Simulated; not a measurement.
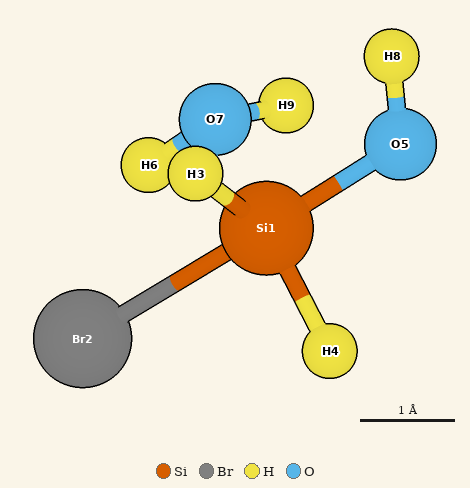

The input geometry (ball-and-stick view, seen at a tilt; atoms are numbered from 1 in the order of the input).

# Molecular dynamics, with input and output: SiH₅BrO₂ (part 1 of 5)

- system: SiH₅BrO₂
- method: RKS PBE0/def2-SVP

It belongs to a series of runs on one base structure; here: dynamics from the highest image of the converged band. Figures and captions count atoms from 1; the log counts them from 0 in places.

## The program's output
```
Engine: dft, x86_64-unknown-linux-gnu
Functional definition: PBE0
  parameter a = 0.25
  parameter kappa = 0.804
  parameter beta = 0.06672455060314922
  exchange = (1 - a)*pbe_x(kappa = kappa, mu = beta*pi^2/3) + a*exact_x
  correlation = pbe_c(beta = beta)
1053 factors; integrals over basis functions are off by at most 5.9e-4 eV
mean field evaluation 1: about -82065.5803 eV, gradient 5.7e1 eV
mean field evaluation 2: about -82058.6420 eV, gradient 8.3e1 eV
mean field evaluation 4: about -82071.0312 eV, gradient 3.8e0 eV
mean field evaluation 8: about -82071.0618 eV, gradient 3.1e-2 eV
mean field -82071.06175659 eV, -3016.0558897909 hartree, gradient 1.8e-5 eV, S^2 0.000000; 0 other end points of the search recorded, 0 dependent functions left out
the calculation of the forces begins
reference -82071.06178089 eV, -3016.0558906839 hartree; 35, 35 occupied and 68, 68 virtual orbitals, 1053 factors
md step     0: t =     0.00 fs  T =   100.0 K  F+E_penalty+E_count = -82071.06175659 eV  E_kin = 0.090482 eV  conserved = -82070.97127459 eV  (25 SCF iters)
these checks for a lower state are left out or cut short: starts, cluster_reference, orbital_swaps, neighbouring_geometries, increment
1053 factors; integrals over basis functions are off by at most 5.9e-4 eV
mean field evaluation 16: about -82071.0529 eV, gradient 5.1e-1 eV
mean field -82071.06135584 eV, -3016.0558750635 hartree, gradient 1.9e-5 eV, S^2 0.000000; 0 other end points of the search recorded, 0 dependent functions left out
the calculation of the forces begins
reference -82071.06138015 eV, -3016.0558759571 hartree; 35, 35 occupied and 68, 68 virtual orbitals, 1053 factors
md step     1: t =     0.50 fs  T =    99.6 K  F+E_penalty+E_count = -82071.06135584 eV  E_kin = 0.090087 eV  conserved = -82070.97126878 eV  (23 SCF iters)
[... from here on the SCF iterations and repeated set-up lines of each step are left out, up to the last step ...]
md step     2: t =     1.00 fs  T =    98.1 K  F+E_penalty+E_count = -82071.06005164 eV  E_kin = 0.088800 eV  conserved = -82070.97125209 eV  (23 SCF iters)
md step     3: t =     1.50 fs  T =    96.0 K  F+E_penalty+E_count = -82071.05810763 eV  E_kin = 0.086876 eV  conserved = -82070.97123133 eV  (22 SCF iters)
md step     4: t =     2.00 fs  T =    93.5 K  F+E_penalty+E_count = -82071.05585020 eV  E_kin = 0.084635 eV  conserved = -82070.97121493 eV  (23 SCF iters)
md step     5: t =     2.50 fs  T =    91.0 K  F+E_penalty+E_count = -82071.05353717 eV  E_kin = 0.082329 eV  conserved = -82070.97120867 eV  (23 SCF iters)
md step     6: t =     3.00 fs  T =    88.5 K  F+E_penalty+E_count = -82071.05126904 eV  E_kin = 0.080056 eV  conserved = -82070.97121270 eV  (23 SCF iters)
md step     7: t =     3.50 fs  T =    85.9 K  F+E_penalty+E_count = -82071.04898524 eV  E_kin = 0.077763 eV  conserved = -82070.97122214 eV  (23 SCF iters)
md step     8: t =     4.00 fs  T =    83.2 K  F+E_penalty+E_count = -82071.04653925 eV  E_kin = 0.075309 eV  conserved = -82070.97122999 eV  (23 SCF iters)
md step     9: t =     4.50 fs  T =    80.2 K  F+E_penalty+E_count = -82071.04380649 eV  E_kin = 0.072575 eV  conserved = -82070.97123100 eV  (23 SCF iters)
md step    10: t =     5.00 fs  T =    76.9 K  F+E_penalty+E_count = -82071.04076641 eV  E_kin = 0.069542 eV  conserved = -82070.97122419 eV  (23 SCF iters)
md step    11: t =     5.50 fs  T =    73.3 K  F+E_penalty+E_count = -82071.03751942 eV  E_kin = 0.066307 eV  conserved = -82070.97121262 eV  (23 SCF iters)
md step    12: t =     6.00 fs  T =    69.7 K  F+E_penalty+E_count = -82071.03423722 eV  E_kin = 0.063035 eV  conserved = -82070.97120251 eV  (23 SCF iters)
md step    13: t =     6.50 fs  T =    66.2 K  F+E_penalty+E_count = -82071.03107315 eV  E_kin = 0.059874 eV  conserved = -82070.97119877 eV  (23 SCF iters)
md step    14: t =     7.00 fs  T =    62.9 K  F+E_penalty+E_count = -82071.02808350 eV  E_kin = 0.056880 eV  conserved = -82070.97120330 eV  (23 SCF iters)
md step    15: t =     7.50 fs  T =    59.7 K  F+E_penalty+E_count = -82071.02519783 eV  E_kin = 0.053984 eV  conserved = -82070.97121361 eV  (23 SCF iters)
md step    16: t =     8.00 fs  T =    56.4 K  F+E_penalty+E_count = -82071.02225779 eV  E_kin = 0.051034 eV  conserved = -82070.97122379 eV  (23 SCF iters)
md step    17: t =     8.50 fs  T =    52.9 K  F+E_penalty+E_count = -82071.01910908 eV  E_kin = 0.047882 eV  conserved = -82070.97122728 eV  (23 SCF iters)
md step    18: t =     9.00 fs  T =    49.2 K  F+E_penalty+E_count = -82071.01570376 eV  E_kin = 0.044484 eV  conserved = -82070.97121978 eV  (23 SCF iters)
md step    19: t =     9.50 fs  T =    45.3 K  F+E_penalty+E_count = -82071.01216185 eV  E_kin = 0.040959 eV  conserved = -82070.97120262 eV  (23 SCF iters)
md step    20: t =    10.00 fs  T =    41.5 K  F+E_penalty+E_count = -82071.00875229 eV  E_kin = 0.037571 eV  conserved = -82070.97118156 eV  (23 SCF iters)
md step    21: t =    10.50 fs  T =    38.3 K  F+E_penalty+E_count = -82071.00579904 eV  E_kin = 0.034633 eV  conserved = -82070.97116576 eV  (26 SCF iters)
md step    22: t =    11.00 fs  T =    35.8 K  F+E_penalty+E_count = -82071.00354788 eV  E_kin = 0.032386 eV  conserved = -82070.97116149 eV  (22 SCF iters)
md step    23: t =    11.50 fs  T =    34.1 K  F+E_penalty+E_count = -82071.00206606 eV  E_kin = 0.030896 eV  conserved = -82070.97117008 eV  (22 SCF iters)
md step    24: t =    12.00 fs  T =    33.2 K  F+E_penalty+E_count = -82071.00122122 eV  E_kin = 0.030034 eV  conserved = -82070.97118699 eV  (23 SCF iters)
md step    25: t =    12.50 fs  T =    32.7 K  F+E_penalty+E_count = -82071.00075133 eV  E_kin = 0.029547 eV  conserved = -82070.97120427 eV  (23 SCF iters)
md step    26: t =    13.00 fs  T =    32.2 K  F+E_penalty+E_count = -82071.00038772 eV  E_kin = 0.029173 eV  conserved = -82070.97121495 eV  (23 SCF iters)
md step    27: t =    13.50 fs  T =    31.8 K  F+E_penalty+E_count = -82070.99996713 eV  E_kin = 0.028752 eV  conserved = -82070.97121506 eV  (23 SCF iters)
md step    28: t =    14.00 fs  T =    31.3 K  F+E_penalty+E_count = -82070.99948577 eV  E_kin = 0.028279 eV  conserved = -82070.97120675 eV  (23 SCF iters)
md step    29: t =    14.50 fs  T =    30.8 K  F+E_penalty+E_count = -82070.99907048 eV  E_kin = 0.027875 eV  conserved = -82070.97119551 eV  (22 SCF iters)
md step    30: t =    15.00 fs  T =    30.6 K  F+E_penalty+E_count = -82070.99889352 eV  E_kin = 0.027706 eV  conserved = -82070.97118780 eV  (23 SCF iters)
md step    31: t =    15.50 fs  T =    30.8 K  F+E_penalty+E_count = -82070.99907351 eV  E_kin = 0.027886 eV  conserved = -82070.97118764 eV  (23 SCF iters)
md step    32: t =    16.00 fs  T =    31.4 K  F+E_penalty+E_count = -82070.99961229 eV  E_kin = 0.028417 eV  conserved = -82070.97119492 eV  (23 SCF iters)
md step    33: t =    16.50 fs  T =    32.3 K  F+E_penalty+E_count = -82071.00039661 eV  E_kin = 0.029191 eV  conserved = -82070.97120551 eV  (23 SCF iters)
md step    34: t =    17.00 fs  T =    33.2 K  F+E_penalty+E_count = -82071.00126238 eV  E_kin = 0.030049 eV  conserved = -82070.97121335 eV  (23 SCF iters)
md step    35: t =    17.50 fs  T =    34.1 K  F+E_penalty+E_count = -82071.00208835 eV  E_kin = 0.030875 eV  conserved = -82070.97121370 eV  (23 SCF iters)
md step    36: t =    18.00 fs  T =    35.0 K  F+E_penalty+E_count = -82071.00286928 eV  E_kin = 0.031663 eV  conserved = -82070.97120584 eV  (23 SCF iters)
md step    37: t =    18.50 fs  T =    36.0 K  F+E_penalty+E_count = -82071.00372598 eV  E_kin = 0.032532 eV  conserved = -82070.97119381 eV  (23 SCF iters)
md step    38: t =    19.00 fs  T =    37.2 K  F+E_penalty+E_count = -82071.00484102 eV  E_kin = 0.033656 eV  conserved = -82070.97118507 eV  (22 SCF iters)
md step    39: t =    19.50 fs  T =    38.9 K  F+E_penalty+E_count = -82071.00634705 eV  E_kin = 0.035161 eV  conserved = -82070.97118593 eV  (23 SCF iters)
md step    40: t =    20.00 fs  T =    40.9 K  F+E_penalty+E_count = -82071.00822852 eV  E_kin = 0.037030 eV  conserved = -82070.97119843 eV  (23 SCF iters)
md step    41: t =    20.50 fs  T =    43.2 K  F+E_penalty+E_count = -82071.01029130 eV  E_kin = 0.039073 eV  conserved = -82070.97121859 eV  (23 SCF iters)
md step    42: t =    21.00 fs  T =    45.3 K  F+E_penalty+E_count = -82071.01222276 eV  E_kin = 0.040984 eV  conserved = -82070.97123857 eV  (23 SCF iters)
md step    43: t =    21.50 fs  T =    46.9 K  F+E_penalty+E_count = -82071.01371381 eV  E_kin = 0.042463 eV  conserved = -82070.97125033 eV  (22 SCF iters)
md step    44: t =    22.00 fs  T =    47.9 K  F+E_penalty+E_count = -82071.01458294 eV  E_kin = 0.043333 eV  conserved = -82070.97124960 eV  (26 SCF iters)
md step    45: t =    22.50 fs  T =    48.2 K  F+E_penalty+E_count = -82071.01484254 eV  E_kin = 0.043605 eV  conserved = -82070.97123766 eV  (23 SCF iters)
md step    46: t =    23.00 fs  T =    48.0 K  F+E_penalty+E_count = -82071.01467970 eV  E_kin = 0.043459 eV  conserved = -82070.97122038 eV  (23 SCF iters)
md step    47: t =    23.50 fs  T =    47.7 K  F+E_penalty+E_count = -82071.01436504 eV  E_kin = 0.043160 eV  conserved = -82070.97120531 eV  (23 SCF iters)
md step    48: t =    24.00 fs  T =    47.5 K  F+E_penalty+E_count = -82071.01413518 eV  E_kin = 0.042937 eV  conserved = -82070.97119825 eV  (23 SCF iters)
md step    49: t =    24.50 fs  T =    47.4 K  F+E_penalty+E_count = -82071.01410222 eV  E_kin = 0.042901 eV  conserved = -82070.97120084 eV  (22 SCF iters)
md step    50: t =    25.00 fs  T =    47.5 K  F+E_penalty+E_count = -82071.01422834 eV  E_kin = 0.043018 eV  conserved = -82070.97120999 eV  (23 SCF iters)
md step    51: t =    25.50 fs  T =    47.7 K  F+E_penalty+E_count = -82071.01437334 eV  E_kin = 0.043154 eV  conserved = -82070.97121977 eV  (23 SCF iters)
md step    52: t =    26.00 fs  T =    47.7 K  F+E_penalty+E_count = -82071.01438800 eV  E_kin = 0.043164 eV  conserved = -82070.97122417 eV  (23 SCF iters)
md step    53: t =    26.50 fs  T =    47.5 K  F+E_penalty+E_count = -82071.01420655 eV  E_kin = 0.042986 eV  conserved = -82070.97122038 eV  (23 SCF iters)
md step    54: t =    27.00 fs  T =    47.2 K  F+E_penalty+E_count = -82071.01388968 eV  E_kin = 0.042679 eV  conserved = -82070.97121032 eV  (23 SCF iters)
md step    55: t =    27.50 fs  T =    46.9 K  F+E_penalty+E_count = -82071.01359400 eV  E_kin = 0.042394 eV  conserved = -82070.97119980 eV  (23 SCF iters)
md step    56: t =    28.00 fs  T =    46.7 K  F+E_penalty+E_count = -82071.01348213 eV  E_kin = 0.042287 eV  conserved = -82070.97119533 eV  (23 SCF iters)
md step    57: t =    28.50 fs  T =    46.9 K  F+E_penalty+E_count = -82071.01362258 eV  E_kin = 0.042422 eV  conserved = -82070.97120045 eV  (23 SCF iters)
md step    58: t =    29.00 fs  T =    47.2 K  F+E_penalty+E_count = -82071.01393743 eV  E_kin = 0.042725 eV  conserved = -82070.97121286 eV  (23 SCF iters)
md step    59: t =    29.50 fs  T =    47.5 K  F+E_penalty+E_count = -82071.01423401 eV  E_kin = 0.043008 eV  conserved = -82070.97122618 eV  (23 SCF iters)
md step    60: t =    30.00 fs  T =    47.6 K  F+E_penalty+E_count = -82071.01430452 eV  E_kin = 0.043072 eV  conserved = -82070.97123290 eV  (23 SCF iters)
md step    61: t =    30.50 fs  T =    47.3 K  F+E_penalty+E_count = -82071.01404255 eV  E_kin = 0.042814 eV  conserved = -82070.97122851 eV  (23 SCF iters)
md step    62: t =    31.00 fs  T =    46.7 K  F+E_penalty+E_count = -82071.01351330 eV  E_kin = 0.042299 eV  conserved = -82070.97121388 eV  (23 SCF iters)
md step    63: t =    31.50 fs  T =    46.1 K  F+E_penalty+E_count = -82071.01294109 eV  E_kin = 0.041746 eV  conserved = -82070.97119479 eV  (23 SCF iters)
md step    64: t =    32.00 fs  T =    45.8 K  F+E_penalty+E_count = -82071.01262036 eV  E_kin = 0.041441 eV  conserved = -82070.97117915 eV  (22 SCF iters)
md step    65: t =    32.50 fs  T =    46.0 K  F+E_penalty+E_count = -82071.01279317 eV  E_kin = 0.041620 eV  conserved = -82070.97117338 eV  (22 SCF iters)
md step    66: t =    33.00 fs  T =    46.8 K  F+E_penalty+E_count = -82071.01354964 eV  E_kin = 0.042370 eV  conserved = -82070.97117956 eV  (23 SCF iters)
md step    67: t =    33.50 fs  T =    48.2 K  F+E_penalty+E_count = -82071.01479526 eV  E_kin = 0.043601 eV  conserved = -82070.97119463 eV  (26 SCF iters)
md step    68: t =    34.00 fs  T =    49.8 K  F+E_penalty+E_count = -82071.01629790 eV  E_kin = 0.045086 eV  conserved = -82070.97121190 eV  (23 SCF iters)
md step    69: t =    34.50 fs  T =    51.5 K  F+E_penalty+E_count = -82071.01779182 eV  E_kin = 0.046568 eV  conserved = -82070.97122404 eV  (23 SCF iters)
md step    70: t =    35.00 fs  T =    52.9 K  F+E_penalty+E_count = -82071.01909072 eV  E_kin = 0.047864 eV  conserved = -82070.97122654 eV  (23 SCF iters)
md step    71: t =    35.50 fs  T =    54.1 K  F+E_penalty+E_count = -82071.02015697 eV  E_kin = 0.048937 eV  conserved = -82070.97121987 eV  (23 SCF iters)
md step    72: t =    36.00 fs  T =    55.1 K  F+E_penalty+E_count = -82071.02109368 eV  E_kin = 0.049884 eV  conserved = -82070.97120922 eV  (23 SCF iters)
md step    73: t =    36.50 fs  T =    56.2 K  F+E_penalty+E_count = -82071.02206418 eV  E_kin = 0.050862 eV  conserved = -82070.97120173 eV  (23 SCF iters)
md step    74: t =    37.00 fs  T =    57.4 K  F+E_penalty+E_count = -82071.02318245 eV  E_kin = 0.051980 eV  conserved = -82070.97120246 eV  (23 SCF iters)
md step    75: t =    37.50 fs  T =    58.8 K  F+E_penalty+E_count = -82071.02443633 eV  E_kin = 0.053225 eV  conserved = -82070.97121126 eV  (23 SCF iters)
md step    76: t =    38.00 fs  T =    60.2 K  F+E_penalty+E_count = -82071.02568926 eV  E_kin = 0.054466 eV  conserved = -82070.97122302 eV  (23 SCF iters)
md step    77: t =    38.50 fs  T =    61.4 K  F+E_penalty+E_count = -82071.02675908 eV  E_kin = 0.055528 eV  conserved = -82070.97123064 eV  (23 SCF iters)
md step    78: t =    39.00 fs  T =    62.2 K  F+E_penalty+E_count = -82071.02752808 eV  E_kin = 0.056299 eV  conserved = -82070.97122912 eV  (23 SCF iters)
md step    79: t =    39.50 fs  T =    62.8 K  F+E_penalty+E_count = -82071.02801995 eV  E_kin = 0.056801 eV  conserved = -82070.97121847 eV  (23 SCF iters)
md step    80: t =    40.00 fs  T =    63.2 K  F+E_penalty+E_count = -82071.02839975 eV  E_kin = 0.057196 eV  conserved = -82070.97120375 eV  (23 SCF iters)
md step    81: t =    40.50 fs  T =    63.8 K  F+E_penalty+E_count = -82071.02889586 eV  E_kin = 0.057703 eV  conserved = -82070.97119244 eV  (23 SCF iters)
md step    82: t =    41.00 fs  T =    64.6 K  F+E_penalty+E_count = -82071.02968357 eV  E_kin = 0.058493 eV  conserved = -82070.97119066 eV  (23 SCF iters)
md step    83: t =    41.50 fs  T =    65.9 K  F+E_penalty+E_count = -82071.03078825 eV  E_kin = 0.059588 eV  conserved = -82070.97120061 eV  (23 SCF iters)
md step    84: t =    42.00 fs  T =    67.2 K  F+E_penalty+E_count = -82071.03205327 eV  E_kin = 0.060834 eV  conserved = -82070.97121887 eV  (23 SCF iters)
md step    85: t =    42.50 fs  T =    68.5 K  F+E_penalty+E_count = -82071.03319117 eV  E_kin = 0.061953 eV  conserved = -82070.97123850 eV  (23 SCF iters)
md step    86: t =    43.00 fs  T =    69.2 K  F+E_penalty+E_count = -82071.03389389 eV  E_kin = 0.062643 eV  conserved = -82070.97125128 eV  (23 SCF iters)
md step    87: t =    43.50 fs  T =    69.3 K  F+E_penalty+E_count = -82071.03395730 eV  E_kin = 0.062705 eV  conserved = -82070.97125215 eV  (23 SCF iters)
md step    88: t =    44.00 fs  T =    68.7 K  F+E_penalty+E_count = -82071.03336153 eV  E_kin = 0.062120 eV  conserved = -82070.97124117 eV  (23 SCF iters)
md step    89: t =    44.50 fs  T =    67.5 K  F+E_penalty+E_count = -82071.03227100 eV  E_kin = 0.061047 eV  conserved = -82070.97122358 eV  (23 SCF iters)
md step    90: t =    45.00 fs  T =    66.0 K  F+E_penalty+E_count = -82071.03095298 eV  E_kin = 0.059746 eV  conserved = -82070.97120741 eV  (26 SCF iters)
md step    91: t =    45.50 fs  T =    64.6 K  F+E_penalty+E_count = -82071.02965393 eV  E_kin = 0.058454 eV  conserved = -82070.97119953 eV  (23 SCF iters)
md step    92: t =    46.00 fs  T =    63.3 K  F+E_penalty+E_count = -82071.02849653 eV  E_kin = 0.057295 eV  conserved = -82070.97120170 eV  (22 SCF iters)
md step    93: t =    46.50 fs  T =    62.2 K  F+E_penalty+E_count = -82071.02745196 eV  E_kin = 0.056242 eV  conserved = -82070.97121011 eV  (23 SCF iters)
md step    94: t =    47.00 fs  T =    61.0 K  F+E_penalty+E_count = -82071.02639766 eV  E_kin = 0.055180 eV  conserved = -82070.97121807 eV  (23 SCF iters)
md step    95: t =    47.50 fs  T =    59.7 K  F+E_penalty+E_count = -82071.02522200 eV  E_kin = 0.054003 eV  conserved = -82070.97121917 eV  (23 SCF iters)
md step    96: t =    48.00 fs  T =    58.2 K  F+E_penalty+E_count = -82071.02391631 eV  E_kin = 0.052704 eV  conserved = -82070.97121197 eV  (23 SCF iters)
md step    97: t =    48.50 fs  T =    56.8 K  F+E_penalty+E_count = -82071.02259905 eV  E_kin = 0.051399 eV  conserved = -82070.97119983 eV  (23 SCF iters)
md step    98: t =    49.00 fs  T =    55.6 K  F+E_penalty+E_count = -82071.02146426 eV  E_kin = 0.050275 eV  conserved = -82070.97118898 eV  (22 SCF iters)
md step    99: t =    49.50 fs  T =    54.7 K  F+E_penalty+E_count = -82071.02068406 eV  E_kin = 0.049499 eV  conserved = -82070.97118534 eV  (23 SCF iters)
md step   100: t =    50.00 fs  T =    54.3 K  F+E_penalty+E_count = -82071.02031719 eV  E_kin = 0.049126 eV  conserved = -82070.97119123 eV  (23 SCF iters)
md step   101: t =    50.50 fs  T =    54.2 K  F+E_penalty+E_count = -82071.02027179 eV  E_kin = 0.049067 eV  conserved = -82070.97120437 eV  (23 SCF iters)
md step   102: t =    51.00 fs  T =    54.3 K  F+E_penalty+E_count = -82071.02034128 eV  E_kin = 0.049123 eV  conserved = -82070.97121873 eV  (23 SCF iters)
md step   103: t =    51.50 fs  T =    54.2 K  F+E_penalty+E_count = -82071.02029888 eV  E_kin = 0.049072 eV  conserved = -82070.97122721 eV  (23 SCF iters)
md step   104: t =    52.00 fs  T =    53.9 K  F+E_penalty+E_count = -82071.02000856 eV  E_kin = 0.048784 eV  conserved = -82070.97122487 eV  (23 SCF iters)
md step   105: t =    52.50 fs  T =    53.4 K  F+E_penalty+E_count = -82071.01950141 eV  E_kin = 0.048290 eV  conserved = -82070.97121166 eV  (23 SCF iters)
md step   106: t =    53.00 fs  T =    52.8 K  F+E_penalty+E_count = -82071.01897799 eV  E_kin = 0.047786 eV  conserved = -82070.97119246 eV  (23 SCF iters)
md step   107: t =    53.50 fs  T =    52.6 K  F+E_penalty+E_count = -82071.01873164 eV  E_kin = 0.047556 eV  conserved = -82070.97117549 eV  (23 SCF iters)
md step   108: t =    54.00 fs  T =    52.9 K  F+E_penalty+E_count = -82071.01902345 eV  E_kin = 0.047855 eV  conserved = -82070.97116812 eV  (23 SCF iters)
md step   109: t =    54.50 fs  T =    53.9 K  F+E_penalty+E_count = -82071.01996935 eV  E_kin = 0.048796 eV  conserved = -82070.97117286 eV  (23 SCF iters)
md step   110: t =    55.00 fs  T =    55.6 K  F+E_penalty+E_count = -82071.02149730 eV  E_kin = 0.050311 eV  conserved = -82070.97118668 eV  (23 SCF iters)
md step   111: t =    55.50 fs  T =    57.7 K  F+E_penalty+E_count = -82071.02339406 eV  E_kin = 0.052191 eV  conserved = -82070.97120265 eV  (23 SCF iters)
md step   112: t =    56.00 fs  T =    59.9 K  F+E_penalty+E_count = -82071.02541406 eV  E_kin = 0.054201 eV  conserved = -82070.97121336 eV  (23 SCF iters)
md step   113: t =    56.50 fs  T =    62.1 K  F+E_penalty+E_count = -82071.02739127 eV  E_kin = 0.056176 eV  conserved = -82070.97121526 eV  (25 SCF iters)
md step   114: t =    57.00 fs  T =    64.2 K  F+E_penalty+E_count = -82071.02929478 eV  E_kin = 0.058085 eV  conserved = -82070.97120984 eV  (23 SCF iters)
md step   115: t =    57.50 fs  T =    66.3 K  F+E_penalty+E_count = -82071.03120641 eV  E_kin = 0.060004 eV  conserved = -82070.97120222 eV  (23 SCF iters)
md step   116: t =    58.00 fs  T =    68.6 K  F+E_penalty+E_count = -82071.03324115 eV  E_kin = 0.062043 eV  conserved = -82070.97119843 eV  (23 SCF iters)
md step   117: t =    58.50 fs  T =    71.0 K  F+E_penalty+E_count = -82071.03545690 eV  E_kin = 0.064255 eV  conserved = -82070.97120173 eV  (23 SCF iters)
md step   118: t =    59.00 fs  T =    73.6 K  F+E_penalty+E_count = -82071.03780342 eV  E_kin = 0.066592 eV  conserved = -82070.97121136 eV  (23 SCF iters)
```

Run time: the PBE0/def2-SVP dynamics run behind this (9 atoms in its input) took 7.1 min of wall time on 2 threads of AMD EPYC 7R13 (Zen 3), with a peak memory of 0.26 GiB. Launch command: `dft run input.yaml --threads 2 --pin off --max-ram 3072MiB --backend cpu --events-out ev --progress --plain --runs-dir out`. The host was shared, so the time is rough. The program was a development build.
